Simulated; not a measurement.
## Run report: LaZn, single-point calculation

- system: LaZn (Pm-3m, 2 atoms in the cell)
- method: DFT, PBEsol, plane waves, PAW

The structure was built on a prototype by a generator; it need not be a known phase.

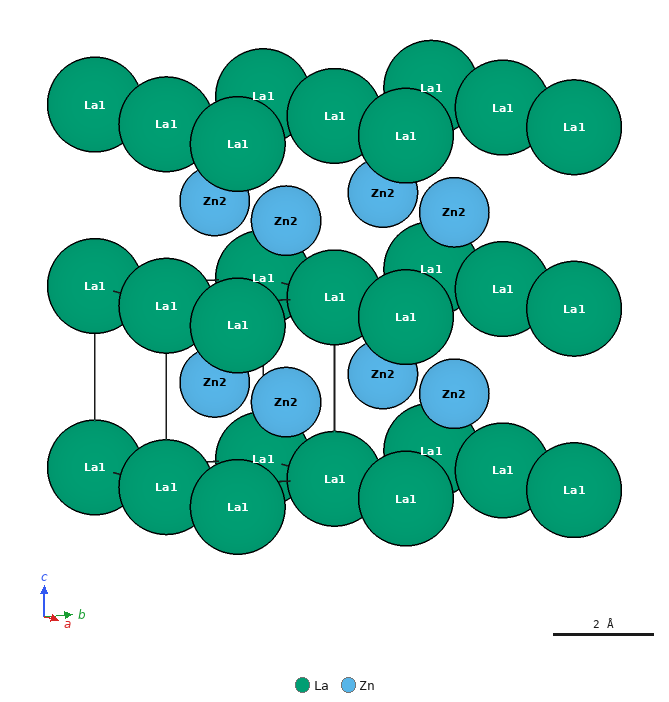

*The input geometry (spheres-only view of the cell of the calculation, repeated 2 × 2 × 2, seen slightly off an axis; atoms are numbered from 1 in the order of the input).*

## Input file
```yaml
crystal:
  lattice:
    - [3.6891764175, 0.0, 0.0]
    - [0.0, 3.6891764175, 0.0]
    - [0.0, 0.0, 3.6891764175]
  atoms:
    - { symbol: La, position: [0.0, 0.0, 0.0] }
    - { symbol: Zn, position: [0.5, 0.5, 0.5] }
basis:
  ecutwfc: 420
kpoints:
  mp_grid: { grid: [12, 12, 12] }
hamiltonian:
  xc: pbesol
scf:
  occupations: { method: gaussian, width: 0.1 }
  max_iter: 50
output:
  FORCES: true
  eigenvalues: true
  stress: true
```

Run as:
```bash
dft run input.yaml --threads 2 --pin off --max-ram 5632MiB --backend cpu --events-out ev --progress --plain --runs-dir out
```

## The program's output
```
Error: YAML parse error: error: line 19 column 3: unknown field `FORCES`, expected one of write_density, write_potential, write_potential_components, volumetric_format, write_bands, fatbands, populations, hubbard, elf, band_densities, bader, dos, optics, efg, charged_corrections, wannier, polarization, topological_invariants, transmission, current_voltage, crpa, pair_interaction, rpa_energy, embedding, core_levels, xc_energy_on_converged_density, boltztrap, local_orbitals, orbitals, eigenstates, states_by_energy, atomic_orbital_hamiltonian, active_space, given_orbital_levels, support_matrices, forces, stress, cutoff_correction, eigenvalues, band_residual_tolerance, publish_guard_bands
  --> <input>:19:3
   |
17 |   max_iter: 50
18 | output:
19 |   FORCES: true
   |   ^ unknown field `FORCES`, expected one of write_density, write_potential, write_potential_components, volumetric_format, write_bands, fatbands, populations, hubbard, elf, band_densities, bader, dos, optics, efg, charged_corrections, wannier, polarization, topological_invariants, transmission, current_voltage, crpa, pair_interaction, rpa_energy, embedding, core_levels, xc_energy_on_converged_density, boltztrap, local_orbitals, orbitals, eigenstates, states_by_energy, atomic_orbital_hamiltonian, active_space, given_orbital_levels, support_matrices, forces, stress, cutoff_correction, eigenvalues, band_residual_tolerance, publish_guard_bands
20 |   eigenvalues: true
21 |   stress: true
   |
```

## What the run reported

| quantity | value |
| --- | --- |
| outcome | refused by the program |
| space group (tolerance 0.01 Å) | Pm-3m (221) |
| hardware | 2 threads of Arm Neoverse V2, 24 GiB of memory available, shared host |

## Diagnosis

A setting was made wrong on purpose: a misspelt key (`output.forces`). The program refused the input: “YAML parse error: error: line 19 column 3: unknown field `FORCES`, expected one of write_density, write_potential, write_potential_components, volumetric_format, write_bands, fatbands, populations, hubbard, elf, band_densities, bader, dos, optics, efg, charged_corrections, wannier, polarization, …”

Timing: the run behind this (2 atoms in its input) lasted 0.02 s of wall time on 2 threads of Arm Neoverse V2. The machine was shared with other jobs. The program was a development build.
